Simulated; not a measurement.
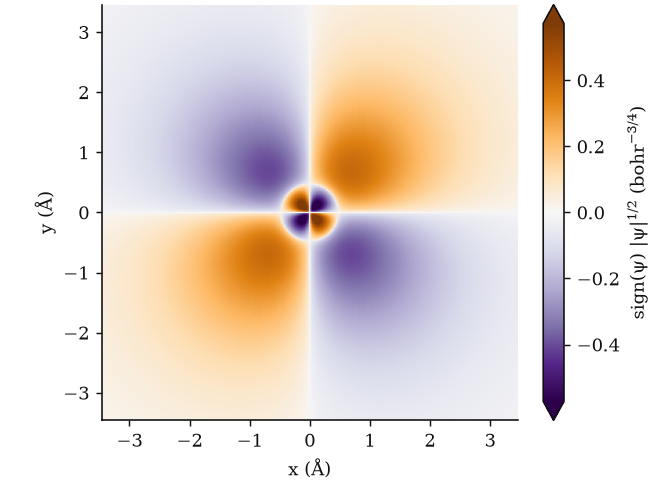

Figure 1. The 4d(xy) orbital of up spin. The radial function comes from the spherical calculation and is multiplied by a real spherical harmonic; the overall sign is chosen so that the largest lobe of P(r) is positive; at the scalar-relativistic level it is the large component. In the xy plane through the nucleus, the colour gives the signed square root of ψ. (1 bohr = 0.529 Å.) It has the nodal planes xz and yz and 1 radial node, at r = 0.901 bohr. The outermost maximum of P² lies at 2.44 bohr, ⟨r⟩ = 2.82 bohr, 90 % of the charge lies within 4.21 bohr, and the eigenvalue is −19.3 eV, with 0.5 electrons in the shell for this spin.

## Atomic calculation, with input and output: As³⁺

- system: As³⁺ (Z = 33, 30 electrons) in the configuration [Ar] 3d10 4s1.5 4d0.5 (4s: 1 up, 0.5 down, 4d: 0.5 up, 0 down).
- method: scalar-relativistic Kohn-Sham, MS2 meta-GGA, spin-polarised, spherical densities, finite nucleus (the in-house radial solver)

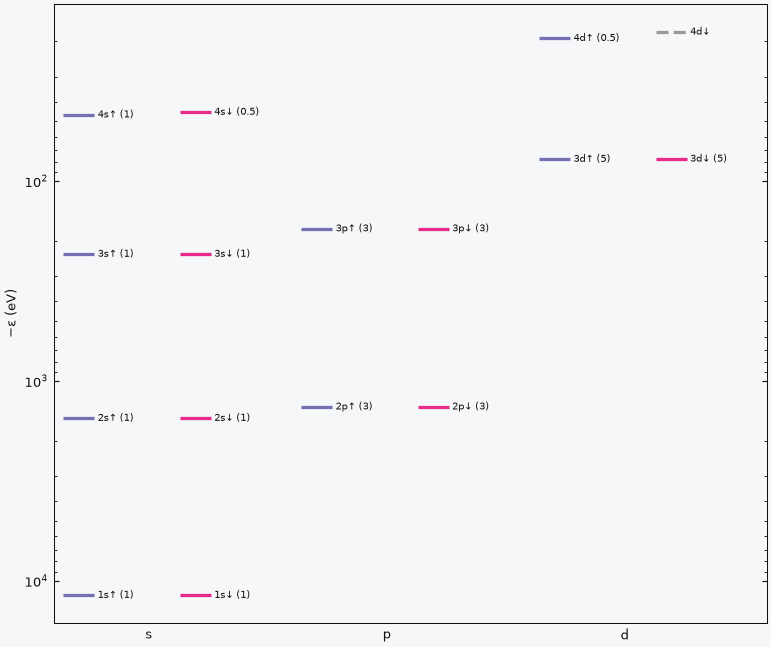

Figure 2. The occupied levels and a few empty ones, on a logarithmic scale of binding energy, are drawn (occupations in brackets, up spins at the left of each column and down spins at the right, empty levels dashed). The highest occupied level is 4d up at −19.3 eV. The highest 7 occupied levels, from the top down, are 4d up (−19.3 eV), 4s down (−45.1 eV), 4s up (−46.5 eV), 3d down (−77.4 eV), 3d up (−77.6 eV), 3p down (−172.7 eV), 3p up (−172.8 eV). The lowest empty level drawn is 4d down at −17.9 eV. The largest exchange splitting (down less up) among the shells drawn in both spins is that of 4s, 1.42 eV.

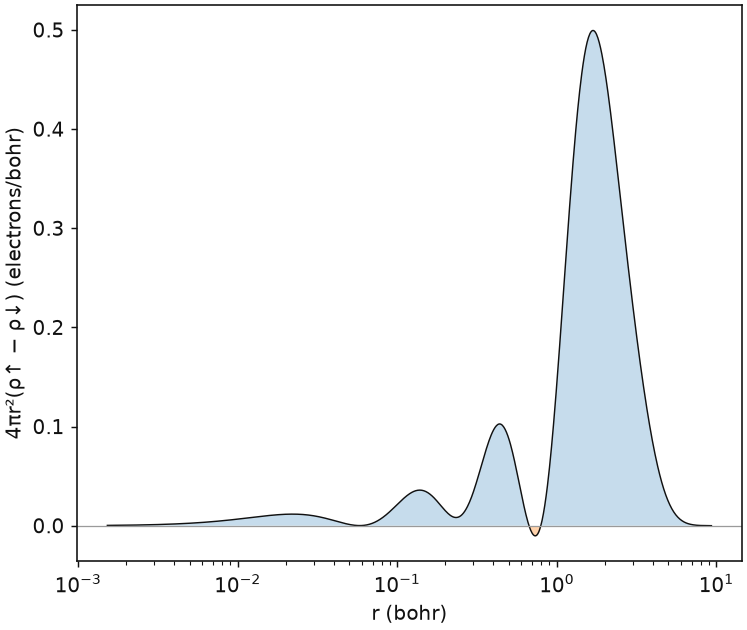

Figure 3. The radial spin density. The curve integrates to 1 unpaired electron, held by 4s (+0.5) and 4d (+0.5). Its largest value, 0.499 electrons/bohr, lies near r = 1.7 bohr. Regions of the opposite sign are negligible.

These pictures come from the run below.

Input:
```
Z 33
configuration [Ar] 3d10 4s1.5 4d0.5
relativity scalar-relativistic
functional ms2,regtpss
spin polarised
nucleus finite rms 4.0968 fm
c 137.035999084
```

Energies in input and log are in hartree, lengths in bohr (the nuclear radius in fm).

Output:
```
1s      1   1.0000        -432.80584059
2s      1   1.0000         -56.32205063
2p      1   3.0000         -49.41394935
3s      1   1.0000          -8.50880170
3p      1   3.0000          -6.35040658
3d      1   5.0000          -2.85119455
4s      1   1.0000          -1.70932461
4d      1   0.5000          -0.70838737
1s      2   1.0000        -432.80421518
2s      2   1.0000         -56.32010191
2p      2   3.0000         -49.41187076
3s      2   1.0000          -8.50723320
3p      2   3.0000          -6.34782261
3d      2   5.0000          -2.84454072
4s      2   0.5000          -1.65703314
4d      2   0.0000          -0.65827683
Etot -2258.337215236028
Ekin 2301.959841167285
Encl -5403.202864187164
Eh 925.5553986221421
Exc -82.64959083829103
err 1.714459862446402e-06
it 12
```

Key numbers:

```
                       quantity                      value
                        outcome                  converged
                   total energy         −2258.3372 hartree
                 kinetic energy          2301.9598 hartree
        electron–nucleus energy         −5403.2029 hartree
                 Hartree energy         925.555399 hartree
    exchange–correlation energy         −82.649591 hartree
radius at density 0.001 e/bohr³                  3.54 bohr
                 SCF iterations                         12
                       hardware  1 CPU thread, shared host
```

Time and hardware: the run behind this needed 0.15 s (wall time) on one thread (processor not recorded).
